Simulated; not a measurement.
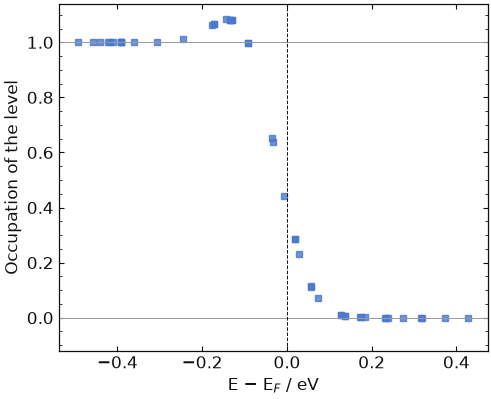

Occupations of the one-electron levels of the k mesh against their energy, from a run on Li3W, space group R-3m (No. 166), 8 atoms in the cell, with the program.

### Which smearing scheme was used (Fermi-Dirac, Gaussian, Methfessel-Paxton or cold), and about what width?

cold (Marzari-Vanderbilt) smearing with a width of 0.1 eV. The occupations overshoot 1 below the Fermi level (up to 1.08) but never turn negative, and they are not symmetric about it.

The run behind this (8 atoms in its input) took 1.9 min of wall time on one thread of Arm Neoverse V1. The host was shared, and the program was a development build.
